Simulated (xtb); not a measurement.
**C$_{2}$H$_{2}$FN: geometry relaxation (part 1 of 2)**

C$_{2}$H$_{2}$FN, computed with GFN2-xTB (xtb 6.7.1).

The geometry: force field.

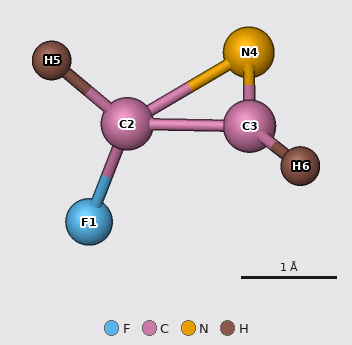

**Figure 1.** The input geometry (ball-and-stick view, seen at a tilt; atoms are numbered from 1 in the order of the input). Bond lengths as drawn: C–C 1.38 Å, C–F 1.33 Å, C–H 1.09 to 1.11 Å and C–N 1.25 to 1.56 Å.

### Input (mol.coord)
```
$coord
     -2.914335629398     -0.066707332199     -1.104544919844  f
     -0.426511186328      0.272120561946     -0.926154773679  c
      0.731890928068     -0.289506042293      1.347941644696  c
      1.186559033653     -2.058856612780     -0.147209665108  n
      0.411960295168      1.374586783053     -2.450974783640  h
      1.089805056072      0.647609142909      3.193637150618  h
$end
```

### File .CHRG
```
0
```

### File .UHF
```
0
```

Run on 1 thread of Arm Neoverse N1, 24 GiB of memory available, shared host.

Launched with:
```bash
xtb --opt --json -P 1 -- mol.coord > out.txt
```

### Output
```
* xtb version 6.7.1
   ID    Z sym.   atoms
    1    9 f      1
    2    6 c      2, 3
    3    7 n      4
    4    1 h      5, 6

           -------------------------------------------------
          |                Calculation Setup                |
           -------------------------------------------------

          program call               : xtb --opt --json -P 1 -- mol.coord
          coordinate file            : mol.coord
          omp threads                :                     1

           -------------------------------------------------
          |                 G F N 2 - x T B                 |
           -------------------------------------------------

      * Hamiltonian:
        H0-scaling (s, p, d)           1.850000    2.230000    2.230000
        zeta-weighting                 0.500000
      * Dispersion:
        s8                             2.700000
        a1                             0.520000
        a2                             5.000000
        s9                             5.000000
      * Repulsion:
        kExp                           1.500000    1.000000
        rExp                           1.000000
      * Coulomb:
        alpha                          2.000000
        third order                    shell-resolved
        anisotropic                    true
        a3                             3.000000
        a5                             4.000000
        cn-shift                       1.200000
        cn-exp                         4.000000
        max-rad                        5.000000

          ...................................................
          :                      SETUP                      :
          :.................................................:
          :  # basis functions                  18          :
          :  # atomic orbitals                  18          :
          :  # shells                           10          :
          :  # electrons                        22          :
          :  max. iterations                   250          :
          :  Hamiltonian                  GFN2-xTB          :
          :  restarted?                      false          :
          :  GBSA solvation                  false          :
          :  PC potential                    false          :
          :  electronic temp.          300.0000000     K    :
          :  accuracy                    1.0000000          :
          :  -> integral cutoff          0.2500000E+02      :
          :  -> integral neglect         0.1000000E-07      :
          :  -> SCF convergence          0.1000000E-05 Eh   :
          :  -> wf. convergence          0.1000000E-03 e    :
          :  Broyden damping             0.4000000          :
          :  net charge                          0          :
          :  unpaired electrons                  0          :
          ...................................................

 iter      E             dE          RMSdq      gap      omega  full diag
   1    -12.9703234 -0.129703E+02  0.513E+00    4.23       0.0  T
   2    -12.9761304 -0.580704E-02  0.315E+00    3.98       1.0  T
   3    -12.9696254  0.650507E-02  0.164E+00    3.69       1.0  T
   4    -12.9793152 -0.968984E-02  0.397E-01    3.75       1.0  T
   5    -12.9796232 -0.307962E-03  0.823E-02    3.74       1.0  T
   6    -12.9796252 -0.200379E-05  0.328E-02    3.75       1.2  T
   7    -12.9796269 -0.170741E-05  0.790E-03    3.75       5.2  T
   8    -12.9796269 -0.275076E-07  0.211E-03    3.75      19.4  T
   9    -12.9796269 -0.202857E-08  0.440E-04    3.75      92.9  T
  10    -12.9796269 -0.168082E-09  0.656E-05    3.75     622.4  T

   *** convergence criteria satisfied after 10 iterations ***

         #    Occupation            Energy/Eh            Energy/eV
      -------------------------------------------------------------
         1        2.0000           -0.8401922             -22.8628
       ...           ...                  ...                  ...
         5        2.0000           -0.5891372             -16.0312
         6        2.0000           -0.5666701             -15.4199
         7        2.0000           -0.5411128             -14.7244
         8        2.0000           -0.5036693             -13.7055
         9        2.0000           -0.4872268             -13.2581
        10        2.0000           -0.4770042             -12.9799
        11        2.0000           -0.4326350             -11.7726 (HOMO)
        12                         -0.2948305              -8.0227 (LUMO)
        13                         -0.1304458              -3.5496
        14                          0.0253071               0.6886
        15                          0.0845621               2.3011
        16                          0.1793713               4.8809
       ...                                ...                  ...
        18                          0.7145226              19.4431
      -------------------------------------------------------------
                  HL-Gap            0.1378045 Eh            3.7499 eV
             Fermi-level           -0.3637328 Eh           -9.8977 eV

 SCC (total)                   0 d,  0 h,  0 min,  0.003 sec
 SCC setup                      ...        0 min,  0.000 sec (  2.153%)
 Dispersion                     ...        0 min,  0.000 sec (  1.031%)
 classical contributions        ...        0 min,  0.000 sec (  0.179%)
 integral evaluation            ...        0 min,  0.000 sec ( 12.407%)
 iterations                     ...        0 min,  0.002 sec ( 56.629%)
 molecular gradient             ...        0 min,  0.001 sec ( 23.358%)
 printout                       ...        0 min,  0.000 sec (  3.847%)

         :::::::::::::::::::::::::::::::::::::::::::::::::::::
         ::                     SUMMARY                     ::
         :::::::::::::::::::::::::::::::::::::::::::::::::::::
         :: total energy             -12.848063184871 Eh    ::
         :: gradient norm              0.099539688502 Eh/a0 ::
         :: HOMO-LUMO gap              3.749850388833 eV    ::
         ::.................................................::
         :: SCC energy               -12.979626787398 Eh    ::
         :: -> isotropic ES            0.019175357306 Eh    ::
         :: -> anisotropic ES          0.000593141397 Eh    ::
         :: -> anisotropic XC          0.007239383325 Eh    ::
         :: -> dispersion             -0.002064360884 Eh    ::
         :: repulsion energy           0.131563602526 Eh    ::
         :: add. restraining           0.000000000000 Eh    ::
         :: total charge               0.000000000000 e     ::
         :::::::::::::::::::::::::::::::::::::::::::::::::::::

      -----------------------------------------------------------
     |                   =====================                   |
     |                        A N C O P T                        |
     |                   =====================                   |
     |               Approximate Normal Coordinate               |
     |                Rational Function Optimizer                |
      -----------------------------------------------------------

          ...................................................
          :                      SETUP                      :
          :.................................................:
          :   optimization level            normal          :
          :   max. optcycles                   200          :
          :   ANC micro-cycles                  20          :
          :   degrees of freedom                12          :
          :.................................................:
          :   RF solver                   davidson          :
          :   write xtbopt.log                true          :
          :   linear?                        false          :
          :   energy convergence         0.5000000E-05 Eh   :
          :   grad. convergence          0.1000000E-02 Eh/α :
          :   maximum RF displ.          1.0000000          :
          :   Hlow (freq-cutoff)         0.1000000E-01      :
          :   Hmax (freq-cutoff)         5.0000000          :
          :   S6 in model hess.         20.0000000          :
          ...................................................

generating ANC from exact Hessian ...
Using Lindh-Hessian (1995)
 Shifting diagonal of input Hessian by    0.0000000000000000
 Lowest  eigenvalues of input Hessian
    0.000000    0.000000    0.000000    0.000000    0.000000    0.000000
    0.042023    0.074979    0.112352    0.180368    0.267092    0.317896
    0.422492    0.576653    1.112463    1.524102    1.799229    2.296254
 Highest eigenvalues
    0.422492    0.576653    1.112463    1.524102    1.799229    2.296254

........................................................................
.............................. CYCLE    1 ..............................
........................................................................

 iter      E             dE          RMSdq      gap      omega  full diag
   1    -12.9796269 -0.129796E+02  0.304E-05    3.75       0.0  T
   2    -12.9796269 -0.136602E-11  0.163E-05    3.75    2510.4  T
   3    -12.9796269 -0.769163E-12  0.839E-06    3.75    4865.4  T
     SCC iter.                  ...        0 min,  0.001 sec
     gradient                   ...        0 min,  0.001 sec
 * total energy  :   -12.8480632 Eh     change       -0.2033929E-11 Eh
   gradient norm :     0.0995396 Eh/α   predicted     0.0000000E+00 (-100.00%)
   displ. norm   :     0.1884565 α      lambda       -0.1074648E-01
   maximum displ.:     0.1264499 α      in ANC's #3, #2, #4, ...

........................................................................
.............................. CYCLE    2 ..............................
........................................................................

 iter      E             dE          RMSdq      gap      omega  full diag
   1    -12.9823774 -0.129824E+02  0.481E-01    3.70       0.0  T
   2    -12.9824238 -0.464213E-04  0.292E-01    3.70       1.0  T
   3    -12.9823737  0.500425E-04  0.172E-01    3.67       1.0  T
   4    -12.9824682 -0.944930E-04  0.245E-02    3.69       1.7  T
   5    -12.9824693 -0.111085E-05  0.109E-02    3.68       3.7  T
   6    -12.9824695 -0.139885E-06  0.200E-03    3.68      20.4  T
   7    -12.9824695 -0.187088E-08  0.531E-04    3.68      76.9  T
   8    -12.9824695 -0.193936E-09  0.936E-05    3.68     436.2  T
     SCC iter.                  ...        0 min,  0.001 sec
     gradient                   ...        0 min,  0.001 sec
 * total energy  :   -12.8553905 Eh     change       -0.7327276E-02 Eh
   gradient norm :     0.0473172 Eh/α   predicted    -0.5564076E-02 ( -24.06%)
   displ. norm   :     0.1197194 α      lambda       -0.4114366E-02
   maximum displ.:     0.0602505 α      in ANC's #9, #2, #4, ...

........................................................................
.............................. CYCLE    3 ..............................
........................................................................

 iter      E             dE          RMSdq      gap      omega  full diag
   1    -12.9852812 -0.129853E+02  0.281E-01    3.58       0.0  T
   2    -12.9853058 -0.246737E-04  0.170E-01    3.59       1.0  T
   3    -12.9852961  0.974346E-05  0.109E-01    3.56       1.0  T
   4    -12.9853313 -0.352322E-04  0.171E-02    3.57       2.4  T
   5    -12.9853315 -0.151627E-06  0.511E-03    3.57       8.0  T
   6    -12.9853315 -0.444496E-07  0.207E-03    3.57      19.7  T
   7    -12.9853315 -0.374835E-08  0.414E-04    3.57      98.6  T
   8    -12.9853315 -0.792397E-10  0.521E-05    3.57     783.7  T
     SCC iter.                  ...        0 min,  0.001 sec
     gradient                   ...        0 min,  0.001 sec
 * total energy  :   -12.8579053 Eh     change       -0.2514814E-02 Eh
   gradient norm :     0.0218787 Eh/α   predicted    -0.2086666E-02 ( -17.03%)
   displ. norm   :     0.0526632 α      lambda       -0.7460379E-03
   maximum displ.:     0.0282009 α      in ANC's #8, #9, #6, ...

........................................................................
.............................. CYCLE    4 ..............................
........................................................................

 iter      E             dE          RMSdq      gap      omega  full diag
   1    -12.9845696 -0.129846E+02  0.142E-01    3.51       0.0  T
   2    -12.9845840 -0.144055E-04  0.844E-02    3.52       1.0  T
   3    -12.9845839  0.853819E-07  0.487E-02    3.50       1.0  T
   4    -12.9845903 -0.630616E-05  0.151E-02    3.51       2.7  T
   5    -12.9845908 -0.565762E-06  0.392E-03    3.51      10.4  T
   6    -12.9845908 -0.928457E-08  0.983E-04    3.51      41.5  T
   7    -12.9845908 -0.361405E-09  0.176E-04    3.51     231.9  T
     SCC iter.                  ...        0 min,  0.001 sec
     gradient                   ...        0 min,  0.001 sec
 * total energy  :   -12.8583637 Eh     change       -0.4584487E-03 Eh
   gradient norm :     0.0126736 Eh/α   predicted    -0.3740523E-03 ( -18.41%)
   displ. norm   :     0.0204474 α      lambda       -0.1635203E-03
   maximum displ.:     0.0123693 α      in ANC's #8, #2, #11, ...

........................................................................
.............................. CYCLE    5 ..............................
........................................................................

 iter      E             dE          RMSdq      gap      omega  full diag
   1    -12.9847344 -0.129847E+02  0.570E-02    3.50       0.0  T
   2    -12.9847374 -0.302515E-05  0.311E-02    3.51       1.3  T
   3    -12.9847375 -0.143981E-06  0.156E-02    3.50       2.6  T
   4    -12.9847378 -0.253928E-06  0.500E-03    3.50       8.2  T
   5    -12.9847379 -0.836700E-07  0.200E-03    3.50      20.4  T
   6    -12.9847379 -0.798320E-08  0.515E-04    3.50      79.2  T
   7    -12.9847379 -0.123100E-09  0.649E-05    3.50     628.6  T
     SCC iter.                  ...        0 min,  0.001 sec
     gradient                   ...        0 min,  0.001 sec
 * total energy  :   -12.8584713 Eh     change       -0.1075799E-03 Eh
   gradient norm :     0.0061163 Eh/α   predicted    -0.8179615E-04 ( -23.97%)
   displ. norm   :     0.0116852 α      lambda       -0.5161229E-04
   maximum displ.:     0.0053595 α      in ANC's #5, #8, #1, ...

........................................................................
.............................. CYCLE    6 ..............................
........................................................................

 iter      E             dE          RMSdq      gap      omega  full diag
   1    -12.9850025 -0.129850E+02  0.288E-02    3.51       0.0  T
   2    -12.9850031 -0.642357E-06  0.171E-02    3.51       2.4  T
   3    -12.9850031 -0.207844E-07  0.934E-03    3.51       4.4  T
   4    -12.9850032 -0.112203E-06  0.296E-03    3.51      13.8  T
   5    -12.9850033 -0.342402E-07  0.813E-04    3.51      50.2  T
   6    -12.9850033 -0.816041E-09  0.236E-04    3.51     173.1  T
     SCC iter.                  ...        0 min,  0.001 sec
     gradient                   ...        0 min,  0.001 sec
 * total energy  :   -12.8585020 Eh     change       -0.3066231E-04 Eh
   gradient norm :     0.0019705 Eh/α   predicted    -0.2580838E-04 ( -15.83%)
   displ. norm   :     0.0079355 α      lambda       -0.7862008E-05
   maximum displ.:     0.0040338 α      in ANC's #7, #2, #9, ...

........................................................................
.............................. CYCLE    7 ..............................
........................................................................
```

The xtb run behind this (6 atoms in its input) took 0.05 s of wall time on one thread of Arm Neoverse N1. The machine was shared with other jobs.
